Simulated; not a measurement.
## IrCl3 monolayer in a perpendicular field

Aim: how the IrCl3 monolayer screens a field along its normal, and what the field does to its bands. A positive field points along +c.

Calculated with an electronic-structure code; plane-wave DFT, PBE-D3(BJ), built-in PAW, in the first sound run; inputs show where later runs differ.

## Step 1: The structure

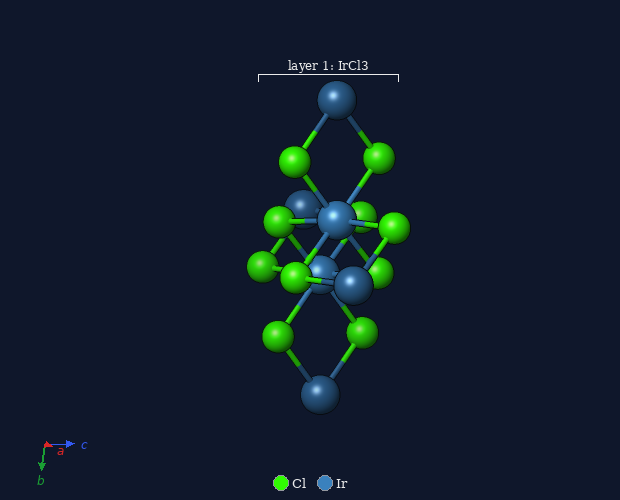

Start, viewed from the side, with the c axis across the page; chlorine green, iridium blue. Some periodic images of atoms are drawn too.

The cell holds 8 atoms: 6 Cl and 2 Ir. Cell: a = 6.028 Å, b = 6.028 Å, c = 36.449 Å, α = 90.0°, β = 90.0°, γ = 120.0°. Vacuum lies along c.

As a file:

```cif
data_structure
_symmetry_space_group_name_H-M 'P 1'
_symmetry_Int_Tables_number 1
_cell_length_a 6.0282
_cell_length_b 6.0282
_cell_length_c 36.4489
_cell_angle_alpha 90.000
_cell_angle_beta 90.000
_cell_angle_gamma 120.000
_cell_volume 1147.09
loop_
_atom_site_label
_atom_site_type_symbol
_atom_site_fract_x
_atom_site_fract_y
_atom_site_fract_z
_atom_site_occupancy
Cl1 Cl 0.64000 0.00000 0.46229 1
Cl2 Cl 0.00000 0.64000 0.46229 1
Cl3 Cl 0.36000 0.36000 0.46229 1
Ir4 Ir 0.33333 0.66667 0.50000 1
Ir5 Ir 0.66667 0.33333 0.50000 1
Cl6 Cl 0.36000 0.00000 0.53771 1
Cl7 Cl 0.00000 0.36000 0.53771 1
Cl8 Cl 0.64000 0.64000 0.53771 1
```

## Step 2: Relaxation

The starting cell is a guess, so the in-plane lattice and the atoms are relaxed first, with the slab cut off from its images along the normal.

Contents of input.yaml:

```yaml
crystal:
  lattice:
    - [6.02825, 0.0, 0.0]
    - [-3.014125, 5.2206176404, 0.0]
    - [0.0, 0.0, 36.448882002]
  atoms:
    - { symbol: Cl, position: [0.64, 0.0, 0.4622912714] }
    - { symbol: Cl, position: [0.0, 0.64, 0.4622912714] }
    - { symbol: Cl, position: [0.36, 0.36, 0.4622912714] }
    - { symbol: Ir, position: [0.3333333333, 0.6666666667, 0.5] }
    - { symbol: Ir, position: [0.6666666667, 0.3333333333, 0.5] }
    - { symbol: Cl, position: [0.36, 0.0, 0.5377087286] }
    - { symbol: Cl, position: [0.0, 0.36, 0.5377087286] }
    - { symbol: Cl, position: [0.64, 0.64, 0.5377087286] }
  periodic: [true, true, false]
kpoints:
  mp_grid: { grid: [6, 6, 1] }
hamiltonian:
  xc: pbe
  dispersion: d3bj
scf:
  occupations: { method: fermi_dirac, width: 0.05 }
  convergence: { dr2_threshold: 1.0e-09 }
relax:
  f_tol: 0.004
  max_steps: 90
  cell: {}
output:
  write_potential: true
  write_density: true
  volumetric_format: npy
```

On the command line:

```bash
$ dft run input.yaml --threads 4 --pin off --max-ram 6144MiB --backend cpu --events-out ev --progress --plain --runs-dir out
```

Numbers of over 12 decimals in the logs are rounded to 6 here.

Output:

```text
Warning: relax.cell: scf.convergence.dr2_threshold = 1e-9 eV is looser than the 4.92204731531e-10 eV advised for a relaxation that steers and ends on the stress (1e-10 eV for each atom of the cell: 8, times the square of relax.cell.stress_2d_tol = 0.05 N/m over 12.7 Å (the atoms' height at the walk's start and 5 Å past either face), 3.922e-2 GPa, over a crystal's default 0.05). What an SCF threshold leaves in a stress goes as its square root, and in the free energy as the threshold itself, and one threshold admits the most on a small cell: [figures from the program's tests cut] Set scf.convergence.dr2_threshold to 4.92204731531e-10 eV or tighter. [rest of the remark cut]
Engine: dft, x86_64-unknown-linux-gnu
Pseudopotentials: kind: paw
Pseudopotential: Cl, paw, valence charge 7, recommended cutoff 420 eV (normal), Cl.paw
Pseudopotential: Ir, paw, valence charge 17, recommended cutoff 420 eV (normal), Ir.paw
Functional definition: PBE
  parameter kappa = 0.804
  parameter beta = 0.066725
  exchange = pbe_x(kappa = kappa, mu = beta*pi^2/3)
  correlation = pbe_c(beta = beta)
Crystal: 8 atoms, lattice volume = 1147.090 Å³
Basis set: ecut = 420 eV, 22399 PW (Γ), exchange–correlation on 90×90×500 points (8 copies of the dense FFT grid, shifted against one another)
Bands: 46, of which v1, the nominal top of the filled ones, is band 38 counted from 1 (37 counted from 0)
Symmetry: 12 space group operations
Space group: P-31m (ITA 162), of the structure as read, at distance tolerance 1.0e-4 Å
k-points: 7 of 36
Non-local potential: Cl, projectors of the file, l = 0: 2, l = 1: 2, l = 2: 2
Non-local potential: Ir, projectors of the file, l = 0: 3, l = 1: 2, l = 2: 2, l = 3: 1
PAW form: soft (Blöchl's): semilocal exchange-correlation on the pseudo side does not see the compensation charge
PAW one-centre angular grid: Cl, 110 points (default); XC on 64 Gauss nodes
PAW one-centre angular grid: Ir, 590 points (default); XC on 64 Gauss nodes
Initial density: superposition of atomic densities (neutral atoms: chi_scale 0, normalization atom), corrected by the library's trained network
Initial wavefunctions: pseudopotential atomic-orbital guess
Functional: x = pbe(κ = 0.804, μ = 0.219515), c = pbe(β = 0.066725)
SCF iter   1: F=—  HF=-30352.951215 eV  |F-HF|=—  |Δ(HF+E_count)|=         —  Δρ=7.27e-4  dr2=4.96e-3  ethr=1.77e-3  ⟨swp⟩=13.6  Hψ=2011  notcnv=0
preconditioner: auto → Resta (q_TF=auto, 1.736 Å⁻¹)  ε∞=1.8  [insulator: Δε(μ)=1.979 eV  Ē_g=9.756 eV  σ=0.050 eV  W_gap=1.00  n_scr=110 (ndim 8)  ℏωp=8.5 eV  f_vac=0.820  D(μ)=0.00/eV (n_scr^D=0)  ε∞_Penn≈1.8  vacuum switching on, ρ_ref=6.9e-3 e/Å³]
SCF iter   2: F=—  HF=-30352.955777 eV  |F-HF|=—  |Δ(HF+E_count)|=   4.56e-3  Δρ=4.02e-4  dr2=1.51e-3  ethr=6.52e-6  ⟨swp⟩=4.4  Hψ=885  notcnv=0  defer=1
SCF iter   3: F=—  HF=-30352.957752 eV  |F-HF|=—  |Δ(HF+E_count)|=   1.97e-3  Δρ=2.26e-4  dr2=8.88e-4  ethr=1.98e-6  ⟨swp⟩=2.7  Hψ=720  notcnv=0
SCF iter   4: F=—  HF=-30352.958274 eV  |F-HF|=—  |Δ(HF+E_count)|=   5.22e-4  Δρ=3.83e-5  dr2=3.07e-5  ethr=1.17e-6  ⟨swp⟩=3.7  Hψ=591  notcnv=0
SCF iter   5: F=—  HF=-30352.958238 eV  |F-HF|=—  |Δ(HF+E_count)|=   3.63e-5  Δρ=1.49e-5  dr2=2.16e-6  ethr=4.04e-8  ⟨swp⟩=3.0  Hψ=684  notcnv=0
SCF iter   6: F=—  HF=-30352.958168 eV  |F-HF|=—  |Δ(HF+E_count)|=   6.94e-5  Δρ=4.70e-6  dr2=3.21e-7  ethr=2.85e-9  ⟨swp⟩=3.1  Hψ=626  notcnv=0
SCF iter   7: F=—  HF=-30352.958169 eV  |F-HF|=—  |Δ(HF+E_count)|=   4.84e-7  Δρ=1.43e-6  dr2=2.96e-8  ethr=4.23e-10  ⟨swp⟩=2.9  Hψ=572  notcnv=0
SCF iter   8: F=-30352.958169 eV  HF=-30352.958169 eV  |F-HF|=5.36e-9  |Δ(HF+E_count)|=   1.17e-7  Δρ=2.55e-7  dr2=5.02e-10  ethr=1.32e-12  ⟨swp⟩=9.0  Hψ=2816  notcnv=0
SCF 1 converged in 8 iterations: F = -30352.958169 eV  dr2 = 5.02e-10
  greatest PAW one-centre occupation: 1.000 electrons in one spin orbital (limit 2), on the Ir atom at site 4 (counted from 0), in its partial waves of l = 0
relax step   1: F+E_penalty+E_count = -30352.95816889 eV  Δ(F+E_penalty+E_count) = +0.000e0 eV  max|allowed force component| = 3.793e-1 eV/Å  Δτ_max = 0.0000 Å  P = -0.206 N/m  Ω = 1147.090 Å³  fix = [c, alpha, beta]  reactions: c +0.000 N/m  (8 SCF iters, accepted)
Crystal: 8 atoms, lattice volume = 1154.956 Å³
Basis set: ecut = 420 eV, 22519 PW (Γ), exchange–correlation on 90×90×500 points (8 copies of the dense FFT grid, shifted against one another)
Initial density: handed on by an earlier stage of this run
Initial wavefunctions: those handed on with the density
iter 1 solved again at ethr=1.78e-4 eV; its pass at ethr=3.10e-3 eV (dr2=1.35e-1 eV) is discarded
SCF iter   1: F=—  HF=-30353.052896 eV  |F-HF|=—  |Δ(HF+E_count)|=         —  Δρ=5.52e-3  dr2=1.35e-1  ethr=1.78e-4  ⟨swp⟩=2.9  Hψ=1736  notcnv=0
preconditioner: auto → Resta (q_TF=auto, 1.734 Å⁻¹)  ε∞=1.7  [insulator: Δε(μ)=2.067 eV  Ē_g=9.872 eV  σ=0.050 eV  W_gap=1.00  n_scr=110 (ndim 8)  ℏωp=8.5 eV  f_vac=0.827  D(μ)=0.00/eV (n_scr^D=0)  ε∞_Penn≈1.7  vacuum switching on, ρ_ref=7.1e-3 e/Å³]
SCF iter   2: F=—  HF=-30353.021297 eV  |F-HF|=—  |Δ(HF+E_count)|=   3.16e-2  Δρ=2.45e-3  dr2=2.62e-2  ethr=1.78e-4  ⟨swp⟩=3.0  Hψ=564  notcnv=0
SCF iter   3: F=—  HF=-30353.018743 eV  |F-HF|=—  |Δ(HF+E_count)|=   2.55e-3  Δρ=8.29e-4  dr2=1.31e-2  ethr=3.44e-5  ⟨swp⟩=4.0  Hψ=797  notcnv=0
SCF iter   4: F=—  HF=-30353.016387 eV  |F-HF|=—  |Δ(HF+E_count)|=   2.36e-3  Δρ=2.46e-4  dr2=9.66e-4  ethr=1.72e-5  ⟨swp⟩=2.3  Hψ=494  notcnv=0
SCF iter   5: F=—  HF=-30353.016271 eV  |F-HF|=—  |Δ(HF+E_count)|=   1.16e-4  Δρ=6.95e-5  dr2=3.72e-5  ethr=1.27e-6  ⟨swp⟩=3.1  Hψ=573  notcnv=0
SCF iter   6: F=—  HF=-30353.016262 eV  |F-HF|=—  |Δ(HF+E_count)|=   9.01e-6  Δρ=1.43e-5  dr2=1.71e-6  ethr=4.90e-8  ⟨swp⟩=2.9  Hψ=738  notcnv=0
SCF iter   7: F=—  HF=-30353.016194 eV  |F-HF|=—  |Δ(HF+E_count)|=   6.85e-5  Δρ=2.94e-6  dr2=5.56e-8  ethr=2.25e-9  ⟨swp⟩=3.1  Hψ=699  notcnv=0
SCF iter   8: F=—  HF=-30353.016194 eV  |F-HF|=—  |Δ(HF+E_count)|=   6.21e-8  Δρ=5.97e-7  dr2=4.04e-9  ethr=7.32e-11  ⟨swp⟩=2.6  Hψ=632  notcnv=0
SCF iter   9: F=-30353.016194 eV  HF=-30353.016194 eV  |F-HF|=2.18e-10  |Δ(HF+E_count)|=   4.71e-9  Δρ=9.95e-8  dr2=1.01e-10  ethr=1.32e-12  ⟨swp⟩=11.0  Hψ=2481  notcnv=0
SCF 2 converged in 9 iterations: F = -30353.016194 eV  dr2 = 1.01e-10
relax step   2: F+E_penalty+E_count = -30353.01619377 eV  Δ(F+E_penalty+E_count) = -5.802e-2 eV  max|allowed force component| = 2.597e-1 eV/Å  Δτ_max = 0.1472 Å  P = -0.052 N/m  Ω = 1154.956 Å³  energy of the carried Pulay correction = -1.273e-4 eV  fix = [c, alpha, beta]  reactions: c -0.000 N/m  (9 SCF iters, accepted)
[...]
SCF iter   5: F=—  HF=-30353.060679 eV  |F-HF|=—  |Δ(HF+E_count)|=   4.83e-5  Δρ=2.74e-5  dr2=5.35e-6  ethr=2.52e-7  ⟨swp⟩=2.6  Hψ=501  notcnv=0
SCF iter   6: F=—  HF=-30353.060620 eV  |F-HF|=—  |Δ(HF+E_count)|=   5.88e-5  Δρ=5.39e-6  dr2=2.80e-7  ethr=7.04e-9  ⟨swp⟩=3.3  Hψ=690  notcnv=0
SCF iter   7: F=—  HF=-30353.060620 eV  |F-HF|=—  |Δ(HF+E_count)|=   1.22e-7  Δρ=1.66e-6  dr2=1.74e-8  ethr=3.69e-10  ⟨swp⟩=2.9  Hψ=672  notcnv=0
SCF iter   8: F=—  HF=-30353.060620 eV  |F-HF|=—  |Δ(HF+E_count)|=   1.79e-8  Δρ=3.43e-7  dr2=1.22e-9  ethr=2.30e-11  ⟨swp⟩=2.6  Hψ=620  notcnv=0
SCF iter   9: F=-30353.060620 eV  HF=-30353.060620 eV  |F-HF|=1.46e-11  |Δ(HF+E_count)|=  5.75e-10  Δρ=5.39e-8  dr2=2.59e-11  ethr=1.32e-12  ⟨swp⟩=10.6  Hψ=2525  notcnv=0
SCF 3 converged in 9 iterations: F = -30353.060620 eV  dr2 = 2.59e-11
relax step   3: F+E_penalty+E_count = -30353.06061991 eV  Δ(F+E_penalty+E_count) = -4.443e-2 eV  max|allowed force component| = 3.488e-2 eV/Å  Δτ_max = 0.0642 Å  P = +0.093 N/m  Ω = 1160.976 Å³  energy of the carried Pulay correction = -2.242e-4 eV  fix = [c, alpha, beta]  reactions: c +0.000 N/m  (9 SCF iters, accepted)
[...]
relax step   4: F+E_penalty+E_count = -30353.06112155 eV  Δ(F+E_penalty+E_count) = -5.016e-4 eV  max|allowed force component| = 1.858e-3 eV/Å  Δτ_max = 0.0050 Å  P = +0.017 N/m  Ω = 1161.018 Å³  energy of the carried Pulay correction = -2.249e-4 eV  fix = [c, alpha, beta]  reactions: c +0.000 N/m  (7 SCF iters, accepted)
Initial wavefunctions: pseudopotential atomic-orbital guess (no wavefunctions were taken with the density)
iter 1 solved again at ethr=5.73e-7 eV; its pass at ethr=3.10e-3 eV (dr2=4.35e-4 eV) is discarded
SCF iter   1: F=—  HF=-30353.060241 eV  |F-HF|=—  |Δ(HF+E_count)|=         —  Δρ=2.30e-5  dr2=2.10e-7  ethr=5.73e-7  ⟨swp⟩=5.4  Hψ=3220  notcnv=0
eigensolver tolerance schedule: the retry pair's looser diagonalisation over-reported the residual by 2073.65 of it (diagonalisation noise at 0.62 of the residual, at the tolerance the schedule requests for it); recorded, not acted on — ethr = c·dr2/N_el stays at c = 1.0e-1
preconditioner: auto → Resta (q_TF=auto, 1.732 Å⁻¹)  ε∞=1.7  [insulator: Δε(μ)=2.081 eV  Ē_g=9.866 eV  σ=0.050 eV  W_gap=1.00  n_scr=110 (ndim 8)  ℏωp=8.4 eV  f_vac=0.825  D(μ)=0.00/eV (n_scr^D=0)  ε∞_Penn≈1.7  vacuum switching on, ρ_ref=7.1e-3 e/Å³]
SCF iter   2: F=—  HF=-30353.060895 eV  |F-HF|=—  |Δ(HF+E_count)|=   6.53e-4  Δρ=1.15e-5  dr2=4.76e-8  ethr=2.76e-10  ⟨swp⟩=4.4  Hψ=1050  notcnv=0
SCF iter   3: F=—  HF=-30353.061332 eV  |F-HF|=—  |Δ(HF+E_count)|=   4.37e-4  Δρ=8.09e-7  dr2=1.77e-9  ethr=6.27e-11  ⟨swp⟩=3.0  Hψ=703  notcnv=0
iter 4 met the thresholds in force, and the SCF goes on: an eigenvalue changes by 26.19 meV, over its tolerance of 1.07 meV (output.eigenvalues, Limitations)
SCF iter   4: F=-30353.061342 eV  HF=-30353.061341 eV  |F-HF|=9.31e-7  |Δ(HF+E_count)|=   8.96e-6  Δρ=2.22e-7  dr2=6.20e-10  ethr=1.32e-12  ⟨swp⟩=26.7  Hψ=3090  notcnv=0
iter 5 met the thresholds in force, and the SCF goes on: an eigenvalue changes by 15.23 meV, over its tolerance of 1.07 meV (output.eigenvalues, Limitations)
SCF iter   5: F=-30353.061342 eV  HF=-30353.061341 eV  |F-HF|=2.70e-7  |Δ(HF+E_count)|=   6.62e-7  Δρ=1.21e-7  dr2=2.11e-10  ethr=1.00e-12  ⟨swp⟩=11.0  Hψ=2226  notcnv=0
Mixer restart at iter 5: flushing history
SCF iter   6: F=-30353.061342 eV  HF=-30353.061342 eV  |F-HF|=2.23e-9  |Δ(HF+E_count)|=   2.70e-7  Δρ=3.07e-7  dr2=2.45e-9  ethr=1.00e-12  ⟨swp⟩=3.0  Hψ=636  notcnv=0  κ⁻¹=1.0e0(r=1)
SCF iter   7: F=-30353.061342 eV  HF=-30353.061342 eV  |F-HF|=5.82e-11  |Δ(HF+E_count)|=  4.87e-10  Δρ=1.17e-8  dr2=3.36e-12  ethr=1.00e-12  ⟨swp⟩=11.4  Hψ=2374  notcnv=0
SCF 5 converged in 7 iterations: F = -30353.061342 eV  dr2 = 3.36e-12
relax step   5: F+E_penalty+E_count = -30353.06134176 eV  Δ(F+E_penalty+E_count) = -2.202e-4 eV  max|allowed force component| = 1.854e-3 eV/Å  Δτ_max = 0.0000 Å  P = +0.017 N/m  Ω = 1161.018 Å³  fix = [c, alpha, beta]  reactions: c +0.000 N/m  stress off target by 1.69e-2 N/m on what of the cell is left free  SCF on the basis re-selected at this cell (its energy is not comparable with the rows above)  (7 SCF iters)
basis re-selected at this cell: Δ(F+E_penalty+E_count) = -2.202e-4 eV, ΔP = -0.000 N/m vs the last step (what re-selecting the basis moved, of the pressure what is left beyond the Pulay correction that the steps carried, after the strain that the cell walked since its last selection, with what the two solves' SCF thresholds leave and, on support functions, any second-order correction that the steps lacked; it is no m [...]
SCF converged after 7 iterations
an eigenvalue changed by more than its tolerance at an iteration that met the thresholds in force, so the SCF went on 2 times, its first undamped step at iteration 5: the last check found none over its tolerance
Free energy (F): -30353.061342 eV
Harris-Foulkes:  -30353.061342 eV  (|F-HF|=5.82e-11)
Internal energy: -30353.061342 eV  (E = F + TS)
E sigma→0 (E₀):  -30353.061342 eV
Fermi energy:    -5.109795 eV
--- Per-component energies (eV) ---
  E_band       = -1752.739917
  E_kinetic    = 2213.348304
  E_local      = -135062.352114  (includes V_loc(G=0)·N_el)
  E_nonlocal   = 318.185171
  E_hartree    = 66275.363351
  E_xc         = -1174.575303
  E_vxc        = -1326.892581  (∫ρ·V_xc dr)
  E_paw        = -22403.085082  (= ΣΔE_a)
  E_vpaw       = -445.756333  (= ΣTr[D̂ρ^β])
  E_aug_tail   = 0.000674  (compensation charges beyond the density's cutoff)
  E_ewald      = 59481.525769
  E_disp       = -1.472112  (pairwise vdW)
  E_smearing   = -0.000000  (= −TS)
  E_closure    = 0.000000  (closes the sum)
  Σ components = -30353.061342   (vs F -30353.061342, Δ=0.00e0)
--- Forces (eV/Å), atoms counted from 1 ---
  atom   1  Cl     0.00185387    -0.00000000     0.00032375
  atom   2  Cl    -0.00092693     0.00160550     0.00032375
  atom   3  Cl    -0.00092693    -0.00160550     0.00032375
  atom   4  Ir     0.00000000     0.00000000    -0.00000000
  atom   5  Ir     0.00000000    -0.00000000     0.00000000
  atom   6  Cl    -0.00185387     0.00000000    -0.00032375
  atom   7  Cl     0.00092693    -0.00160550    -0.00032375
  atom   8  Cl     0.00092693     0.00160550    -0.00032375
  max |Σ_I F_I| component: 3.47e-18 eV/Å
--- 2D stress c σ (N/m, compression-positive) ---
        0.016880       0.000000      -0.000000
        0.000000       0.016880      -0.000000
       -0.000000      -0.000000       0.000000
  P = ½ c Tr σ = 0.0169 N/m
--- Band table (eV; the first three rows and the last of 7) ---
  k-point 0: bands = [... 34 lower, -6.8071, -6.5290, -6.2545, -6.2545, -3.9573, -3.9573, -3.7075, -3.7075, ... 4 higher]
  k-point 1: bands = [... 34 lower, -6.7133, -6.4347, -6.2788, -6.2481, -3.9742, -3.9535, -3.8337, -3.7253, ... 4 higher]
  k-point 2: bands = [... 34 lower, -6.6984, -6.3507, -6.2361, -6.1823, -4.0191, -3.9875, -3.8779, -3.7883, ... 4 higher]
  k-point 6: bands = [... 34 lower, -6.7407, -6.4368, -6.2087, -6.2087, -4.0210, -3.9216, -3.9216, -3.6962, ... 4 higher]
  ° read free of the cell's end (the report's vacuum.weakly_bound_levels)
--- Relaxed structure (4 steps of the walk, 4 accepted, 1 SCFs on fresh bases) ---
  F+E_penalty+E_count = -30353.06134176 eV   max|allowed force component| = 1.854e-3 eV/Å   (the final SCF, on the basis selected at the relaxed cell)
  cell:  # Å, volume = 1161.0179 Å³
    - [6.064738, 0.0, 0]
    - [-3.032369, 5.252217, 0]
    - [0, 0, 36.448882002]
  atoms:
    - { symbol: Cl, position: [0.648808, 1.6614159429706395e-19, 0.464357] }
    - { symbol: Cl, position: [0, 0.648808, 0.464357] }
    - { symbol: Cl, position: [0.351192, 0.351192, 0.464357] }
    - { symbol: Ir, position: [0.333333, 0.666667, 0.500000] }
    - { symbol: Ir, position: [0.666667, 0.333333, 0.500000] }
    - { symbol: Cl, position: [0.351192, 1.6614159429706395e-19, 0.535643] }
    - { symbol: Cl, position: [0, 0.351192, 0.535643] }
    - { symbol: Cl, position: [0.648808, 0.648808, 0.535643] }
```

Wall time 30 s (4 threads of Intel Xeon Platinum 8488C (Sapphire Rapids), shared host); peak memory 1.9 GiB; 1.9 min of CPU time.

Step by step:

```
step  energy less that of the first step (eV)  largest force component (eV/Å)  volume (Å³)
   1                                   0.0000                          0.3793      1147.09
   2                                  -0.0580                          0.2597      1154.96
   3                                  -0.1025                          0.0349      1160.98
   4                                  -0.1030                          0.0019      1161.02
  5*                                  -0.1032                          0.0019      1161.02
```

Relaxation steps marked * repeat the geometry before them on a plane-wave basis chosen anew for their cell, so energy and pressure can jump there.

The run keeps the 12 symmetry operations that it works with, so distortions that break them were not tested.

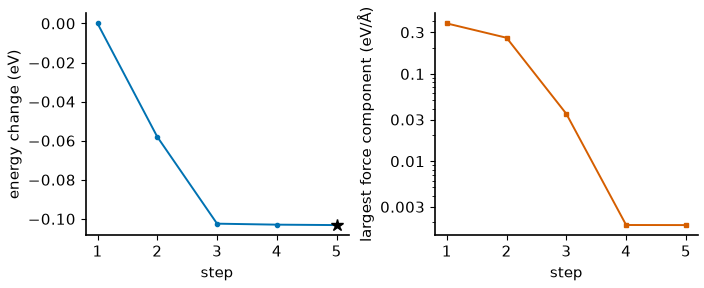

Energy and largest force along the relaxation. Stars mark steps on a basis chosen anew.

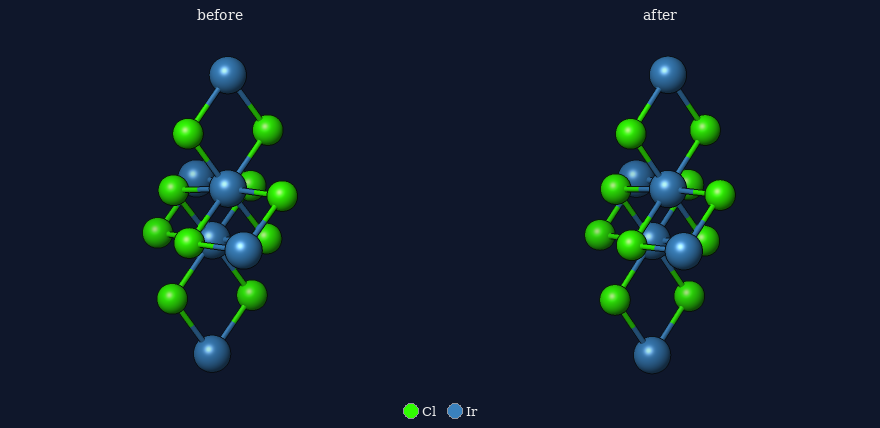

Before and after, at one scale.

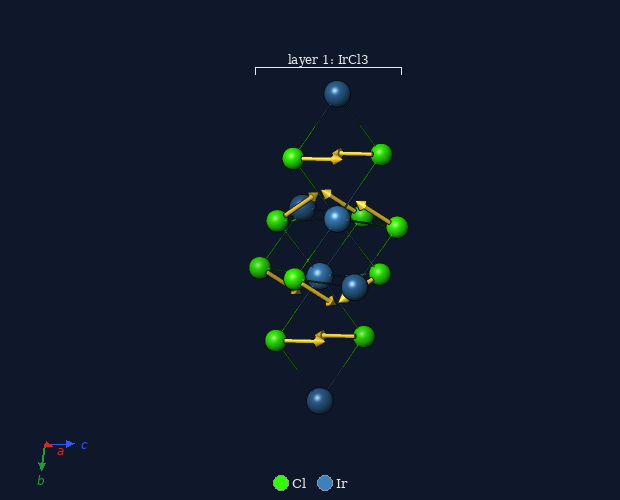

Displacements in the relaxation, exaggerated, measured against the changing cell; the longest in the cell stands for 0.09 Å. Some periodic images of atoms are drawn too.

```
cell as run  before  after  change
      a (Å)   6.028  6.065  +0.6 %
      b (Å)   6.028  6.065  +0.6 %
```

The atoms that moved most (Å, along periodic axes as changes of fractional coordinates times the final cell, across vacuum about the mean position):

```
atom      dx      dy      dz  length
 Cl1   0.053   0.000   0.075   0.092
 Cl2  -0.027   0.046   0.075   0.092
 Cl3  -0.027  -0.046   0.075   0.092
 Cl8   0.027   0.046  -0.075   0.092
 Cl7   0.027  -0.046  -0.075   0.092
 Cl6  -0.053   0.000  -0.075   0.092
```

Numbers from this step:

```
gap on the k-mesh : 2.081 eV
```

The lattice constant a goes from 6.028 to 6.065 Å.

(Continued in part 2 of 4.)

[Logs are printed without paths, hosts, clocks, repeated set-up lines and the standing remarks that a program may print on its own settings, such as how far it seeks lower states.]

[Hosts, paths, dates, database ids (printed as entryN), source tags and the programs' standing remarks are cut or masked in the printed files.]

[Maps of the electrostatic potential energy from the program leave out the sawtooth potential of an applied field or a dipole correction, so their vacuum need not be flat; planar profiles and work functions include it.]
